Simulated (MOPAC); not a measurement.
# C3H9ClSn (trimethyltin chloride): PM3

What is the vertical ionisation energy of C3H9ClSn (trimethyltin chloride) at PM3? 

Program for the calculation: MOPAC 23.2.5.

6 further runs of the same task are left out: 6 set aside as unsound or not needed.

## Step 1: Starting point

The species is C3H9ClSn (14 atoms), meant as a singlet with charge 0. As SMILES, `[CH3][Sn]([CH3])([CH3])[Cl]`. The shape was relaxed beforehand at PM3.

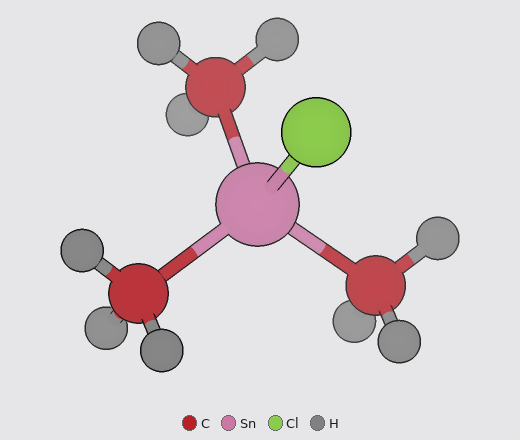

Viewed from a chosen angle; carbon red, tin pink, chlorine green, hydrogen grey.

## Step 2: The harmonic vibrations at PM3

The input, input.mop:

```
PM3 THERMO(200,600,200) FORCE AUX(PRECISION=9) THREADS=1
C3H9ClSn, PM3
[CH3][Sn]([CH3])([CH3])[Cl]
C     -1.877721 +1     0.805492 +1    -0.062419 +1
Sn     0.114580 +1     0.131157 +1    -0.329907 +1
C      1.459728 +1     0.956406 +1     1.086129 +1
C      0.257684 +1    -1.979808 +1    -0.467390 +1
Cl     0.805610 +1     0.968919 +1    -2.448806 +1
H     -2.528527 +1     0.427122 +1    -0.853160 +1
H     -2.269606 +1     0.459780 +1     0.896543 +1
H     -1.927107 +1     1.896045 +1    -0.077874 +1
H      2.486948 +1     0.654755 +1     0.872124 +1
H      1.206902 +1     0.616015 +1     2.092572 +1
H      1.419206 +1     2.047373 +1     1.074862 +1
H     -0.024265 +1    -2.441720 +1     0.481209 +1
H      1.277315 +1    -2.287969 +1    -0.706968 +1
H     -0.403330 +1    -2.367177 +1    -1.245183 +1
```

Started as:

```
mopac input.mop
```

input.out, cut to the lines that bear on the results:

```text
MOPAC v23.2.5
PM3 CALCULATION RESULTS
[...]
           Empirical Formula: C3 H9 Sn Cl  =    14 atoms
      MOLECULAR POINT GROUP   :   C3v
[...]
 DIPOLE           X         Y         Z       TOTAL
 POINT-CHG.    -0.969     1.460     3.085     3.548
 HYBRID        -0.129     0.195     0.412     0.474
 SUM           -1.098     1.656     3.497     4.022
          GRADIENT NORM =   0.01952
[...]
          ZERO POINT ENERGY      68.424 KCAL/MOL
[...]
 FREQUENCY            42.59         C  4 -- H 14         +18.1% (999.0%)      0.0%
[...]
 FREQUENCY            46.38         C  3 -- H 10         +11.3% (759.8%)      0.0%
[...]
 FREQUENCY          3139.67         C  4 -- H 13         +16.4% ( 41.7%)     96.6%
[...]
 FREQUENCY          3140.10         C  3 -- H  9         +25.3% ( 51.8%)     97.1%
[...]
 FREQUENCY          3231.55         C  4 -- H 14         +12.3% ( 33.8%)     97.7%
[...]
 FREQUENCY          3231.73         C  1 -- H  8         +17.8% ( 40.6%)     97.7%
[...]
   TEMP. (K)   PARTITION FUNCTION   H.O.F.    ENTHALPY  HEAT CAPACITY ENTROPY
                                   KCAL/MOL   CAL/MOLE    CAL/K/MOL  CAL/K/MOL
 298.00  VIB.     0.1473D+05                  4821.3297    26.4464    35.2509
         ROT.     0.1134D+06                   888.2803     2.9808    26.1086
         INT.     0.1669D+10                  5709.6100    29.4272    61.3595
         TRA.     0.2719D+28                  1480.4672     4.9680    41.7707
         TOT.                      -39.959    7190.0772    34.3952   103.1301
 200.00  VIB.     0.8335D+03                  2520.8089    20.4433    25.9692
         ROT.     0.6233D+05                   596.1613     2.9808    24.9199
[...]
           FORCE CONSTANT IN CARTESIAN COORDINATES (Millidynes/A)
    ATOM   CHEMICAL       X               Y               Z
   NUMBER   SYMBOL  FORCE CONSTANT  FORCE CONSTANT  FORCE CONSTANT
      1       C        4.333309        7.693923        7.680591
      2      Sn        3.265731        3.204165        2.823784
      3       C        7.197536        4.829671        7.680617
      4       C        7.196999        6.563725        5.947100
      5      Cl        0.203202        0.348098        1.243335
      6       H        1.139079        4.979764        0.680537
      7       H        1.096280        1.446587        4.221169
      8       H        1.139770        2.069055        3.590555
      9       H        5.540510        0.577929        0.680942
     10       H        0.917861        1.625321        4.220854
[...]
 * JOB ENDED NORMALLY *
[...]
```

It took 0.16 s on 1 thread of Arm Neoverse N1, shared host.

## Step 3: The doublet cation: the energy at PM3

The input, c3h9clsn.mop:

```
PM3 1SCF DISP UHF DOUBLET CHARGE=1 AUX(PRECISION=6) THREADS=1
C3H9ClSn energy

C     -1.877721 +1     0.805492 +1    -0.062419 +1
Sn     0.114580 +1     0.131157 +1    -0.329907 +1
C      1.459728 +1     0.956406 +1     1.086129 +1
C      0.257684 +1    -1.979808 +1    -0.467390 +1
Cl     0.805610 +1     0.968919 +1    -2.448806 +1
H     -2.528527 +1     0.427122 +1    -0.853160 +1
H     -2.269606 +1     0.459780 +1     0.896543 +1
H     -1.927107 +1     1.896045 +1    -0.077874 +1
H      2.486948 +1     0.654755 +1     0.872124 +1
H      1.206902 +1     0.616015 +1     2.092572 +1
H      1.419206 +1     2.047373 +1     1.074862 +1
H     -0.024265 +1    -2.441720 +1     0.481209 +1
H      1.277315 +1    -2.287969 +1    -0.706968 +1
H     -0.403330 +1    -2.367177 +1    -1.245183 +1
```

Started as:

```
mopac c3h9clsn.mop
```

c3h9clsn.out, cut to the lines that bear on the results:

```text
MOPAC v23.2.5
PM3 CALCULATION RESULTS
[...]
           Empirical Formula: C3 H9 Sn Cl  =    14 atoms
      MOLECULAR POINT GROUP   :   C3v
[...]
     SCF FIELD WAS ACHIEVED
[...]
                              SUM =        195.27809 KCAL/MOL = FINAL HEAT OF FORMATION
          TOTAL ENERGY            =       -883.91801 EV
          ELECTRONIC ENERGY       =      -2991.04635 EV
          CORE-CORE REPULSION     =       2107.12835 EV
          COSMO AREA              =        156.30 SQUARE ANGSTROMS
          COSMO VOLUME            =        154.15 CUBIC ANGSTROMS
          IONIZATION POTENTIAL    =         15.603932 EV
          ALPHA SOMO LUMO (EV)    =        -15.704 -6.956
          BETA  SOMO LUMO (EV)    =        -15.604 -9.800
          NO. OF ALPHA ELECTRONS  =         16
          NO. OF BETA  ELECTRONS  =         15
          MOLECULAR WEIGHT        =        199.2471         POINT GROUP:  C3v
[...]
              NET ATOMIC CHARGES AND DIPOLE CONTRIBUTIONS
  ATOM NO.   TYPE          CHARGE      No. of ELECS.   s-Pop       p-Pop
    1          C          -0.233023        4.2330     1.17909     3.05393
    2         Sn           0.512716        3.4873     1.25857     2.22871
    3          C          -0.265149        4.2651     1.17941     3.08574
    4          C          -0.245778        4.2458     1.17907     3.06671
    5         Cl           0.385436        6.6146     1.97595     4.63861
    6          H           0.087348        0.9127     0.91265
    7          H           0.109017        0.8910     0.89098
    8          H           0.087855        0.9121     0.91215
    9          H           0.086860        0.9131     0.91314
   10          H           0.106133        0.8939     0.89387
   11          H           0.086445        0.9136     0.91356
   12          H           0.107731        0.8923     0.89227
[...]
 DIPOLE           X         Y         Z       TOTAL
 POINT-CHG.     0.296     0.662    -1.906     2.039
 HYBRID        -0.073    -0.099     0.258     0.286
 SUM            0.222     0.563    -1.648     1.756
[...]
                    (S**2)  =    0.758773
[...]
 * JOB ENDED NORMALLY *
[...]
```

Run time: 0.08 s. Hardware: 1 thread of Arm Neoverse N1, shared host.

## Step 4: Outcome

At PM3:

| quantity | value |
| --- | --- |
| run 2, PM3: heat of formation | -40.0 kcal/mol |
| run 2, PM3: lowest harmonic wavenumber | 43 cm⁻¹ |
| run 2, PM3: highest harmonic wavenumber | 3232 cm⁻¹ |
| run 2, PM3: zero-point energy | 286.3 kJ/mol |
| doublet cation: total energy | -32.48339 Eh |
| doublet cation: HOMO energy (over α and β) | -15.60 eV |
| doublet cation: LUMO energy (over α and β) | -9.80 eV |
| doublet cation: heat of formation | 195.3 kcal/mol |
| doublet cation: ⟨S²⟩ | 0.759 |
| vertical ionisation energy (to the doublet cation) | 10.201 eV |

The vertical ionisation energy comes to 10.20 eV (235 kcal/mol). All 36 modes (run 2, PM3) are real, so the shape is a minimum at this level.
